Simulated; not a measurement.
# KBiO3 (model cell, started as cubic perovskite with Bi in the octahedra): following an unstable mode, part 2 of 3

Aim: this structure of KBiO3 (model cell, started as cubic perovskite with Bi in the octahedra) is to be tested for unstable modes, and one is followed downhill.

DFT PBEsol, scalar-relativistic, plane waves, PAW; PAW set soft_1.

So far, highest frequency on the path or at a solved wavevector (cm⁻¹): step 2 (response at finite wavevector) 651. Also lowest frequency on the path (cm⁻¹): step 2 -139.

The structure was built from a prototype and need not be the compound's stable phase.

## (3) The mode frozen in, largest atomic shift 0 Å

The mode followed lies at q = (0.25, -0.5, -0.5) with frequency 137.8i cm⁻¹, one of the unstable modes though not the softest. At small amplitude the distorted cell has space group no. 140 by a symmetry search on the positions. The undistorted cell that holds it gives the zero of energy on the same k mesh.

System of this step: KBiO3 (model cell, started as cubic perovskite with Bi in the octahedra). The structure is cubic, space group Pm-3m (No. 221). Conventional cell: a = 4.203 Å, b = 4.203 Å, c = 4.203 Å, α = 90.00°, β = 90.00°, γ = 90.00°. Nearest to K lie 12 O at 2.97 Å. Nearest to Bi lie 6 O at 2.10 Å. Nearest to O lie 2 Bi at 2.10 Å and 4 K at 2.97 Å. Nearest to O lie 2 Bi at 2.10 Å and 4 K at 2.97 Å. Farther neighbours and most contacts between anions are not listed.

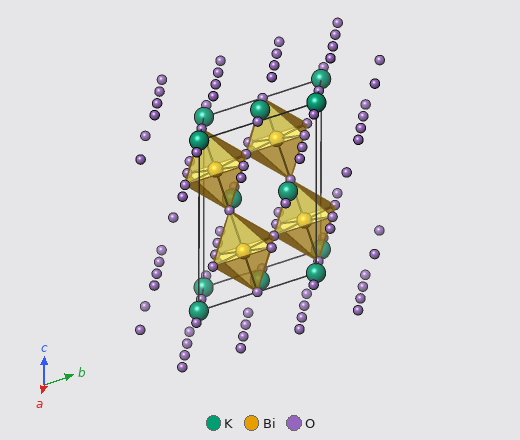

The cell of this step (potassium teal, bismuth orange, oxygen purple). Some periodic images of atoms are drawn too.

File input.yaml:

```yaml
crystal:
  lattice:
    - [0.0, -4.2031162942, -4.2031162942]
    - [0.0, -4.2031162942, 4.2031162942]
    - [-8.4062325884, -4.2031162942, 0.0]
  atoms:
    - { symbol: K, position: [0.75, 0.75, 0.5] }
    - { symbol: K, position: [0.25, 0.25, 0.5] }
    - { symbol: K, position: [0.5, 0.5, 0.0] }
    - { symbol: K, position: [0.0, 0.0, 0.0] }
    - { symbol: Bi, position: [0.375, 0.875, 0.25] }
    - { symbol: Bi, position: [0.875, 0.375, 0.25] }
    - { symbol: Bi, position: [0.125, 0.625, 0.75] }
    - { symbol: Bi, position: [0.625, 0.125, 0.75] }
    - { symbol: O, position: [0.625, 0.625, 0.25] }
    - { symbol: O, position: [0.125, 0.125, 0.25] }
    - { symbol: O, position: [0.375, 0.375, 0.75] }
    - { symbol: O, position: [0.875, 0.875, 0.75] }
    - { symbol: O, position: [0.625, 0.125, 0.25] }
    - { symbol: O, position: [0.125, 0.625, 0.25] }
    - { symbol: O, position: [0.375, 0.875, 0.75] }
    - { symbol: O, position: [0.875, 0.375, 0.75] }
    - { symbol: O, position: [0.25, 0.75, 0.5] }
    - { symbol: O, position: [0.75, 0.25, 0.5] }
    - { symbol: O, position: [0.0, 0.5, 0.0] }
    - { symbol: O, position: [0.5, 0.0, 0.0] }
kpoints:
  mp_grid: { grid: [6, 6, 6] }
hamiltonian:
  xc: pbesol
  pseudopotentials: { kind: paw, paw: { folder: soft_1 }, xc_functional: pbe }
scf:
  occupations: { method: methfessel_paxton, width: 0.2 }
output:
  forces: true
  stress: true
  eigenvalues: true
```

Command:

```bash
dft run input.yaml --threads 4 --pin off --max-ram 16384MiB --backend cpu --events-out ev --progress --plain --runs-dir out
```

Numbers of over 12 decimals in the logs are rounded to 6 here.

The program printed:

```text
[...]
Crystal: 20 atoms, lattice volume = 297.012 Å³
Basis set: ecut = 420 eV, 5785 PW (Γ), exchange–correlation on 80×80×128 points (8 copies of the dense FFT grid, shifted against one another)
Bands: 104, of which v1, the nominal top of the filled ones, is band 84 counted from 1 (83 counted from 0)
Symmetry: 64 space group operations
[...]
k-points: 30 of 216
[...]
k-point 0: bands = [... 80 lower, 6.5550, 6.5550, 6.5550, 7.0682, 7.0682, 9.0646, 11.2437, 11.2437, ... 16 higher]
  k-point 1: bands = [... 80 lower, 6.2720, 6.8185, 6.8185, 7.0612, 7.0751, 8.7087, 11.0852, 11.5061, ... 16 higher]
  k-point 2: bands = [... 80 lower, 6.3936, 7.0114, 7.0114, 7.0562, 7.0802, 7.8714, 11.0007, 11.9066, ... 16 higher]
  k-point 29: bands = [... 80 lower, 6.1992, 6.4291, 6.8642, 7.0048, 9.1144, 9.2799, 10.0776, 10.6590, ... 16 higher]
[key lines of the parts left out:]
SCF converged after 10 iterations
Free energy (F): -61764.160747 eV
Fermi energy:    7.008154 eV
P = ⅓ Tr σ = 0.3453 GPa (3.453 kbar)
```

Wall time 18 s (4 threads of Arm Neoverse V2, shared host); peak memory 1.3 GiB; 71 s of CPU time.

Numbers from this step:

```
pressure                         : 0.3453 GPa
energy from the undistorted cell : 0 meV/atom
```

The run ends at a pressure of 0.35 GPa.

## (4) The mode frozen in, largest atomic shift 0.32 Å

The atoms are moved along the unstable eigenvector, the largest shift by 0.32 Å, with the cell fixed.

input.yaml, as its differences from that of step 3:

```diff
@@ -14,10 +14,10 @@
     - { symbol: Bi, position: [0.625, 0.125, 0.75] }
-    - { symbol: O, position: [0.625, 0.625, 0.25] }
-    - { symbol: O, position: [0.125, 0.125, 0.25] }
-    - { symbol: O, position: [0.375, 0.375, 0.75] }
-    - { symbol: O, position: [0.875, 0.875, 0.75] }
-    - { symbol: O, position: [0.625, 0.125, 0.25] }
-    - { symbol: O, position: [0.125, 0.625, 0.25] }
-    - { symbol: O, position: [0.375, 0.875, 0.75] }
-    - { symbol: O, position: [0.875, 0.375, 0.75] }
+    - { symbol: O, position: [0.6630669933, 0.6630669933, 0.25] }
+    - { symbol: O, position: [0.0869330067, 0.0869330067, 0.25] }
+    - { symbol: O, position: [0.3369330067, 0.3369330067, 0.75] }
+    - { symbol: O, position: [0.9130669933, 0.9130669933, 0.75] }
+    - { symbol: O, position: [0.5869330067, 0.1630669933, 0.25] }
+    - { symbol: O, position: [0.1630669933, 0.5869330067, 0.25] }
+    - { symbol: O, position: [0.4130669933, 0.8369330067, 0.75] }
+    - { symbol: O, position: [0.8369330067, 0.4130669933, 0.75] }
     - { symbol: O, position: [0.25, 0.75, 0.5] }
```

The program printed:

```text
[...]
Crystal: 20 atoms, lattice volume = 297.012 Å³
Basis set: ecut = 420 eV, 5785 PW (Γ), exchange–correlation on 80×80×128 points (8 copies of the dense FFT grid, shifted against one another)
Bands: 104, of which v1, the nominal top of the filled ones, is band 84 counted from 1 (83 counted from 0)
Symmetry: 16 space group operations
[...]
k-points: 30 of 216
[...]
k-point 0: bands = [... 80 lower, 6.5510, 6.5962, 6.5962, 6.8800, 6.9496, 9.1064, 10.8664, 10.8680, ... 16 higher]
  k-point 1: bands = [... 80 lower, 6.3497, 6.8127, 6.8127, 6.8560, 6.9780, 8.7625, 10.6805, 11.1791, ... 16 higher]
  k-point 2: bands = [... 80 lower, 6.2643, 6.7649, 6.9932, 6.9932, 7.0735, 7.9955, 10.5821, 11.6558, ... 16 higher]
  k-point 29: bands = [... 80 lower, 6.2205, 6.4375, 6.8487, 6.9835, 8.7760, 8.9472, 9.7827, 10.3899, ... 16 higher]
[key lines of the parts left out:]
SCF converged after 11 iterations
Free energy (F): -61764.321940 eV
Fermi energy:    7.025442 eV
P = ⅓ Tr σ = -0.7407 GPa (-7.407 kbar)
```

Elapsed: 20 s, on 4 threads; peak memory 1.3 GiB.

This step gave:

| Item | Value |
| --- | --- |
| pressure | -0.7407 GPa |
| energy from the undistorted cell | -8.18 meV/atom |

The energy, extrapolated to zero smearing, is -8.18 meV/atom against the undistorted cell.

The run ends at a pressure of -0.74 GPa, with forces up to 0.025 eV/Å.

## (5) Energy along the mode, all amplitudes (two of the runs are shown above)

An imaginary frequency means negative curvature, so the energy should fall and then rise again as anharmonic terms take over.

Numbers from this step:

```
depth at the lowest point sampled  : 8.18 meV/atom
largest atomic shift at that point : 0.32 Å
```

Table of energy from the parent by largest atomic shift:

```
largest atomic shift (Å)  energy from the parent (meV/atom)
                   0.000                                  0
                   0.040                             -0.254
                   0.080                             -0.993
                   0.140                              -2.85
                   0.220                              -5.89
                   0.320                              -8.18
                   0.450                              -2.73
                   0.600                               25.5
```

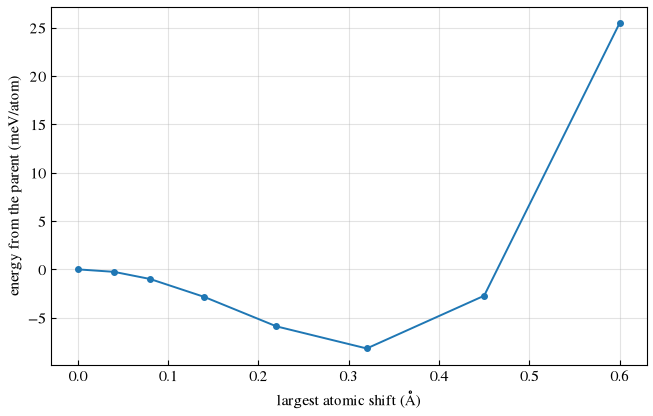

Energy from the parent, plotted against largest atomic shift.

Displacement at unit largest shift by atom:

```csv
atom,x (Å),y (Å),z (Å),size
K1,0.00,0.00,0.00,0.00
K2,0.00,0.00,0.00,0.00
K3,0.00,0.00,0.00,0.00
K4,0.00,0.00,0.00,0.00
Bi5,0.00,0.00,0.00,0.00
Bi6,0.00,0.00,0.00,0.00
Bi7,0.00,0.00,0.00,0.00
Bi8,0.00,0.00,0.00,0.00
O9,0.00,-1.00,0.00,1.00
O10,0.00,1.00,0.00,1.00
O11,0.00,1.00,0.00,1.00
O12,0.00,-1.00,0.00,1.00
O13,0.00,0.00,1.00,1.00
O14,0.00,0.00,-1.00,1.00
O15,0.00,0.00,-1.00,1.00
O16,0.00,0.00,1.00,1.00
O17,0.00,0.00,0.00,0.00
O18,0.00,0.00,0.00,0.00
O19,0.00,0.00,0.00,0.00
O20,0.00,0.00,0.00,0.00
```

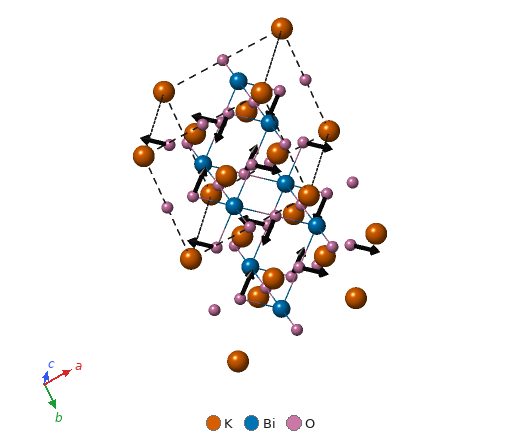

Displacement at unit largest shift as arrows, the longest 1 Å. 1×2×1 cells are drawn. Some periodic images of atoms are drawn too.

The lowest of the steps tried is at 0.32 Å, 8.18 meV/atom below the parent; the bottom of the well need not coincide with a step.

[end of part 2 of 3]

[Logs are printed without paths, hosts, clocks, repeated set-up lines and the standing remarks that a program may print on its own settings, such as how far it seeks lower states.]

[Hosts, paths, dates, database ids (printed as entryN), source tags and the programs' standing remarks are cut or masked in the printed files.]
